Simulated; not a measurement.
Single-point calculation, with input and output: ScPt

System: ScPt (Pm-3m, 2 atoms in the cell).
Method: DFT, PBE, all-electron LAPW, no spin polarisation.

Figures and captions count atoms from 1; the log counts them from 0 in places.

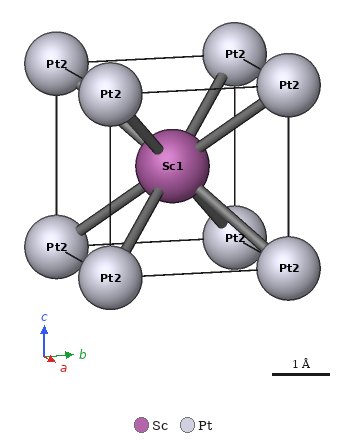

*The structure as given in the input (ball-and-stick view of the cell of the calculation, seen slightly off an axis; atoms are numbered from 1 in the order of the input).*

Near neighbours in the crystal (not all of them lie inside the picture): Sc has 8 Pt at 2.86 Å; Pt has 8 Sc at 2.86 Å.

**Key numbers**

- outcome: converged
- space group (tolerance 0.01 Å): Pm-3m (221)
- electrons in bands (core shells apart): 53
- free energy: −521755.3099 eV
- Fermi energy: 19.079 eV
- pressure: 0.05 GPa
- largest force (length of the vector): under 0.001 eV/Å
- hardware: 2 threads of Arm Neoverse V1, 24 GiB of memory available, shared host
- wall time: 22 s (CPU time 43 s)
- peak memory: 0.48 GiB

**Remarks**

Settings chosen away from the usual ones: hamiltonian.xc = "pbe", scf.occupations.width = null, scf.occupations.method = "tetrahedron". The program warns: forces and stress from tetrahedron occupations may miss the slope of the energy. Spin–orbit coupling is left out, which matters for Pt.

**Input file**
```yaml
crystal:
  lattice:
    - [3.303629245, 0.0, 0.0]
    - [0.0, 3.303629245, 0.0]
    - [0.0, 0.0, 3.303629245]
  atoms:
    - { symbol: Sc, position: [0.5, 0.5, 0.5] }
    - { symbol: Pt, position: [0.0, 0.0, 0.0] }
kpoints:
  mp_grid: { grid: [13, 13, 13] }
  band_path:
    path:
      - [0.0, 0.0, 0.0]
      - [0.0, 0.5, 0.0]
      - [0.5, 0.5, 0.0]
      - [0.0, 0.0, 0.0]
      - [0.5, 0.5, 0.5]
      - [0.0, 0.5, 0.0]
      - [0.5, 0.5, 0.5]
      - [0.5, 0.5, 0.0]
    npoints: 14
scf:
  occupations: { method: tetrahedron }
hamiltonian:
  xc: pbe
  pseudopotentials: { kind: all_electron, lapw: { basis_error: 0.0005 } }
output:
  forces: true
  stress: true
  eigenvalues: true
  populations: true
```

Run as:
```bash
dft run input.yaml --threads 2 --pin off --max-ram 5120MiB --backend cpu --events-out ev --progress --plain --runs-dir out
```

**Log**
```
Warning: output.forces, output.stress, relax.cell or npt_langevin: where a Kohn–Sham band that disperses or a degenerate level is filled in part under the method tetrahedron, the forces or the stress that this run publishes need not agree with its energy (scf.occupations.method in the input reference, under Limitations); prefer a smearing scheme for the forces or the stress
Sc: projections on atomic orbitals take those of the free atom 1s2 2s2 2p6 3s2 3p6 3d1 4s2, of charge +0.00 (hamiltonian.pseudopotentials.projection_atoms)
Pt: projections on atomic orbitals take those of the free atom 1s2 2s2 2p6 3s2 3p6 3d10 4s2 4p6 4d10 4f14 5s2 5p6 5d9 6s1, of charge +0.00 (hamiltonian.pseudopotentials.projection_atoms)
LAPW: plane waves up to 8.120 Å⁻¹, error target 5.0e-4 eV per atom; small_component_spin mean_spin; Sc in spheres of 1.386 Å, 11 of its electrons in bands, Dirac shells []; Pt in spheres of 1.475 Å, 42 of its electrons in bands, Dirac shells [] (how accurate: hamiltonian.pseudopotentials.lapw.basis_error, Limitations)
Engine: dft, aarch64-unknown-linux-gnu
Pseudopotentials: kind: all_electron
Pseudopotential: Sc, LAPW, valence charge 11, lapw/all_electron/scalar/gaussian/Sc, Koelling and Harmon's equation, gaussian nucleus
Pseudopotential: Pt, LAPW, valence charge 42, lapw/all_electron/scalar/gaussian/Pt, Koelling and Harmon's equation, gaussian nucleus
Functional definition: PBE
  parameter kappa = 0.804
  parameter beta = 0.06672455060314922
  exchange = pbe_x(kappa = kappa, mu = beta*pi^2/3)
  correlation = pbe_c(beta = beta)
davidson cushion auto → on  (no smearing: the cushion is to keep the highest requested band from converging to the state above it; pin scf.eigensolver.cushion to override)
Crystal: 2 atoms, lattice volume = 36.056 Å³
Basis set: ecut = 251.2198101046456 eV, 341 PW (Γ), exchange–correlation at level 2
Bands: 32, of which v1, the nominal top of the filled ones, is band 27 counted from 1 (26 counted from 0)
Symmetry: 48 space group operations
Space group: Pm-3m (ITA 221), of the structure as read, at distance tolerance 3.3e-5 Å
k-points: 84 of 2197
Non-local potential: Sc, projectors of the file, none
Non-local potential: Pt, projectors of the file, none
Initial density: superposition of atomic densities (chi_scale 0.1, normalization cell, long waves kept (reshape's long-wave potential 0.00 eV rms))
Initial wavefunctions: plane waves of lowest kinetic energy (no species holds an atomic orbital)
Functional: x = pbe(κ = 0.804, μ = 0.2195149727645171), c = pbe(β = 0.06672455060314922)
iter 1 solved again at ethr=5.74e-4 eV; its pass at ethr=1.00e-1 eV (dr2=3.04e-1 eV) is discarded
SCF iter   1: F=—  HF=-521755.981566 eV  |F-HF|=—  |Δ(HF+E_count)|=         —  Δρ=3.05e-2  dr2=3.05e-1  ethr=5.74e-4  ⟨swp⟩=2.2  Hψ=17547  notcnv=0
preconditioner: auto → Kerker (q_TF=auto, 2.909 Å⁻¹)  [metal: no gap  n_scr=18 (ndim 8)  ℏωp=22.3 eV  f_vac=0.000]
SCF iter   2: F=—  HF=-521755.994295 eV  |F-HF|=—  |Δ(HF+E_count)|=   1.27e-2  Δρ=3.60e-2  dr2=9.58e-1  ethr=5.74e-4  ⟨swp⟩=3.0  Hψ=8841  notcnv=0
SCF iter   3: F=—  HF=-521755.334514 eV  |F-HF|=—  |Δ(HF+E_count)|=   6.60e-1  Δρ=1.29e-2  dr2=1.01e-1  ethr=5.74e-4  ⟨swp⟩=2.1  Hψ=8118  notcnv=0
SCF iter   4: F=—  HF=-521755.308907 eV  |F-HF|=—  |Δ(HF+E_count)|=         —  Δρ=4.89e-3  dr2=1.29e-2  ethr=1.91e-4  ⟨swp⟩=2.0  Hψ=8122  notcnv=0
the basis was enlarged: its passes take 111.5 KiB over the memory plan, 2 of 2 planned eigensolver slots
SCF iter   5: F=—  HF=-521755.312527 eV  |F-HF|=—  |Δ(HF+E_count)|=   3.62e-3  Δρ=3.29e-3  dr2=7.56e-3  ethr=2.44e-5  ⟨swp⟩=2.0  Hψ=8522  notcnv=0
SCF iter   6: F=—  HF=-521755.309992 eV  |F-HF|=—  |Δ(HF+E_count)|=   2.54e-3  Δρ=1.37e-3  dr2=1.53e-3  ethr=1.43e-5  ⟨swp⟩=2.0  Hψ=8521  notcnv=0
iter 7 solved again at ethr=6.27e-8 eV; its pass at ethr=2.89e-6 eV (dr2=3.32e-5 eV) is discarded
SCF iter   7: F=—  HF=-521755.309848 eV  |F-HF|=—  |Δ(HF+E_count)|=   1.44e-4  Δρ=3.75e-4  dr2=3.32e-5  ethr=6.27e-8  ⟨swp⟩=2.0  Hψ=14485  notcnv=0
SCF iter   8: F=—  HF=-521755.309852 eV  |F-HF|=—  |Δ(HF+E_count)|=   4.20e-6  Δρ=1.89e-4  dr2=2.20e-5  ethr=6.27e-8  ⟨swp⟩=2.1  Hψ=8527  notcnv=0
SCF iter   9: F=—  HF=-521755.309858 eV  |F-HF|=—  |Δ(HF+E_count)|=   5.31e-6  Δρ=4.17e-5  dr2=5.62e-7  ethr=4.15e-8  ⟨swp⟩=2.0  Hψ=8521  notcnv=0
SCF iter  10: F=-521755.309858 eV  HF=-521755.309858 eV  |F-HF|=2.01e-8  |Δ(HF+E_count)|=   1.32e-7  Δρ=1.18e-5  dr2=5.11e-8  ethr=1.06e-9  ⟨swp⟩=2.9  Hψ=8633  notcnv=0
SCF 1 converged in 10 iterations: F = -521755.309858 eV  dr2 = 5.11e-8
```

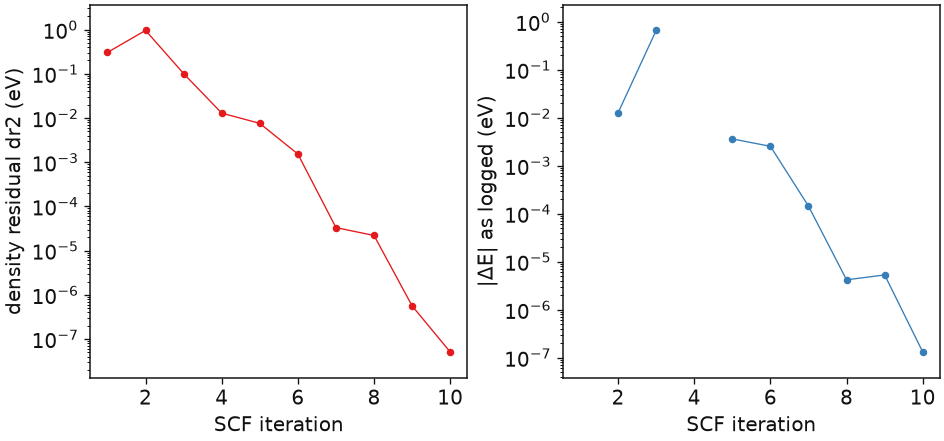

*Convergence of the self-consistent field: density residual dr2 and size of the energy change against the SCF iteration.*

The residual comes down, with one marked jump up, by a factor of about 3, at step 2.

```
NSCF: frozen V_eff on 99 k-points
SCF converged after 10 iterations
Stability not checked: this state was not tested for a lower state beside it, because cold or Methfessel-Paxton smearing, or corrected tetrahedra, fill the levels in a way that the test cannot read (fill_not_monotonic; see scf.lower_state_search)
Free energy (F): -521755.309858 eV
Harris-Foulkes:  -521755.309858 eV  (|F-HF|=2.01e-8)
Internal energy: -521755.309781 eV  (E = F + TS)
E sigma→0 (E₀):  -521755.309858 eV
Entropy (-TS):   -0.000076 eV (-0.038 meV/atom)
Fermi energy:    19.079379 eV
--- Per-component energies (eV) ---
  E_band       = -3790.513734
  E_kinetic    = 589868.840829
  E_xc         = -10758.243533
  E_electrostatic = -1100865.907077  (all electrons and nuclei)
  E_smearing   = -0.000076  (= −TS)
  E_closure    = 0.000000  (closes the sum)
  E_atoms      = -521742.211625  (free atoms, spherical and without spin; not in F)
  Σ components = -521755.309858   (vs F -521755.309858, Δ=0.00e0)
  Basis errors (estimates in eV, not in F): energy 1.0e-4 per atom: plane waves 8.0e-5 (4.2e-5 summed), levels above the bands 0.0e0, relativity 2.0e-8, radial functions 2.4e-5, core shells 5.1e-7; eigenvalues (radial functions only) 6.6e-7; not estimated: angular momenta, meshes, grids; target (lapw.basis_error) 5.0e-4; muffin-tin radii Sc 1.386 Å, Pt 1.475 Å
--- Forces (eV/Å), atoms counted from 1 ---
  atom   1  Sc    -0.00000000     0.00000000     0.00000000
  atom   2  Pt    -0.00000000     0.00000000    -0.00000000
  max |Σ_I F_I| component: 5.98e-30 eV/Å
--- Stress (GPa, compression-positive) ---
        0.051624      -0.000000       0.000000
       -0.000000       0.051624       0.000000
        0.000000       0.000000       0.051624
  P = ⅓ Tr σ = 0.0516 GPa (0.516 kbar)
--- Band table (eV; the first three rows and the last of 84) ---
  k-point 0: bands = ["-284.2607", "-284.2607", "-284.2579", "-284.2579", "-284.2579", "-79.4419", "-47.9917", "-47.9917", "-47.9917", "-47.9905", "-47.9905", "-47.9905", "-47.9893", "-33.6477", "-33.6477", "-33.6477", "-30.8474", "-9.3700", "-9.3700", "-9.3700", "11.1593", "14.0710", "14.0710", "16.3431", "16.3431", "16.3431", "20.5073", "20.5073", "22.4047", "22.4047", "22.4047", "26.2125"]
  k-point 1: bands = ["-284.2607", "-284.2607", "-284.2579", "-284.2579", "-284.2579", "-79.4419", "-47.9917", "-47.9917", "-47.9917", "-47.9905", "-47.9905", "-47.9905", "-47.9893", "-33.6499", "-33.6476", "-33.6476", "-30.8459", "-9.3825", "-9.3694", "-9.3694", "11.2645", "14.1084", "14.1361", "16.3193", "16.3193", "16.3628", "20.4301", "20.5259", "22.1880", "22.1880", "22.3659", "25.7457"]
  k-point 2: bands = ["-284.2607", "-284.2607", "-284.2579", "-284.2579", "-284.2579", "-79.4417", "-47.9917", "-47.9917", "-47.9917", "-47.9905", "-47.9905", "-47.9905", "-47.9893", "-33.6560", "-33.6471", "-33.6471", "-30.8417", "-9.4168", "-9.3678", "-9.3678", "11.5710", "14.2163", "14.3229", "16.2547", "16.2547", "16.4186", "20.2132", "20.5436", "21.7076", "21.7076", "22.2575", "24.7097"]
  k-point 83: bands = ["-284.2607", "-284.2607", "-284.2579", "-284.2579", "-284.2579", "-79.4399", "-47.9918", "-47.9918", "-47.9918", "-47.9905", "-47.9905", "-47.9905", "-47.9894", "-33.6739", "-33.6739", "-33.6739", "-30.7956", "-9.5296", "-9.5296", "-9.5291", "14.8587", "14.9005", "14.9005", "17.2664", "17.2664", "17.5847", "18.1066", "18.1066", "22.2806", "22.5808", "22.5808", "26.6357"]
--- Löwdin populations: 2 sites ---
  site symbol       q [e]
     0     Sc     20.6780
     1     Pt     78.0926
  spilling = 0.002317 (of n_electrons = 99.000000)
```

**File populations.tsv**
```
# site	symbol	l	j	q
# orbitals = lowdin
# n_electrons = 99.000000
# spilling = 0.002317
# projection_atom_Sc: 1s2 2s2 2p6 3s2 3p6 3d1 4s2
# projection_atom_Pt: 1s2 2s2 2p6 3s2 3p6 3d10 4s2 4p6 4d10 4f14 5s2 5p6 5d9 6s1
0	Sc	0_1S	-	1.999985
0	Sc	0_2S	-	1.999098
0	Sc	0_3S	-	1.974064
0	Sc	0_4S	-	0.840953
0	Sc	1_2P	-	5.999991
0	Sc	1_3P	-	5.995098
0	Sc	2_3D	-	1.868825
1	Pt	0_1S	-	2.000000
1	Pt	0_2S	-	1.999982
1	Pt	0_3S	-	1.999776
1	Pt	0_4S	-	1.997827
1	Pt	0_5S	-	1.971560
1	Pt	0_6S	-	1.114843
1	Pt	1_2P	-	6.000000
1	Pt	1_3P	-	5.999998
1	Pt	1_4P	-	5.999899
1	Pt	1_5P	-	5.990075
1	Pt	2_3D	-	10.000000
1	Pt	2_4D	-	9.999983
1	Pt	2_5D	-	9.018648
1	Pt	3_4F	-	13.999975
```
